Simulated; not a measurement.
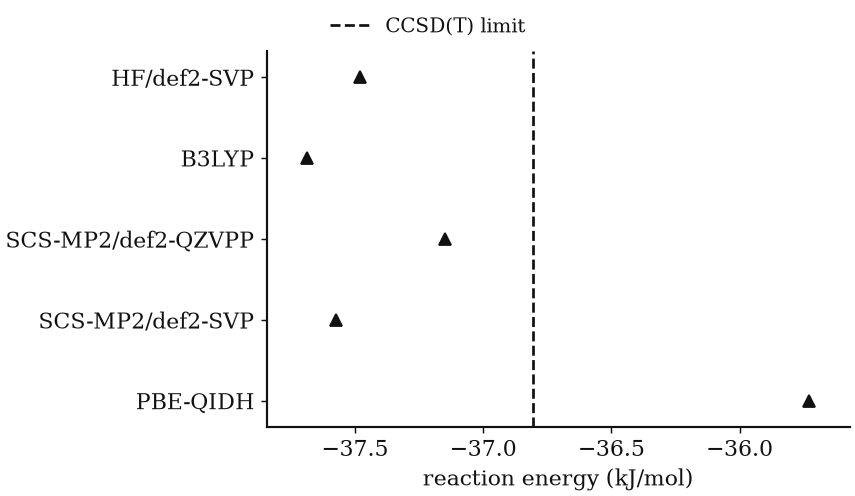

Electronic reaction energy of GeHCl₃ ([Cl][GeH]([Cl])[Cl]) + AlH₃SeO₂ ([OH][Al]([OH])[SeH]) → GeH₂SeCl₂ ([Cl][GeH]([Cl])[SeH]) + AlH₂O₂Cl ([OH][Al]([OH])[Cl]) (SMILES in brackets) at several levels (functionals in def2-TZVPP unless a basis is named), isolated molecules at PBE0-D4 triple-zeta geometries, minima by their frequencies, no zero-point or thermal terms. The line is frozen-core CCSD(T) at the basis limit (MP2 extrapolated from triple and quadruple zeta, plus CCSD(T) less MP2 in a smaller set). PBE-QIDH holds a correlation term that converges slowly with the basis, so part of the distance to the limit is basis error. No dispersion term is added to PBE-QIDH. The distance of HF/def2-SVP, SCS-MP2/def2-QZVPP and SCS-MP2/def2-SVP to the limit includes basis error.

### What do zero-point energy and temperature add?

Zero-point change 0.9 kJ/mol; at 298.15 K and 1 bar the CCSD(T) limit plus thermal terms gives an enthalpy of reaction of −36.1 and a free energy of −36.6 kJ/mol (harmonic PBE0-D4 modes, ideal gas).

### What range do the values span, the line included?

From −37.7 kJ/mol (B3LYP) to −35.7 kJ/mol (PBE-QIDH).

Caveats: no scalar relativity up to krypton; outer-core shells are correlated without core-valence functions, which makes the correlated values less sure.
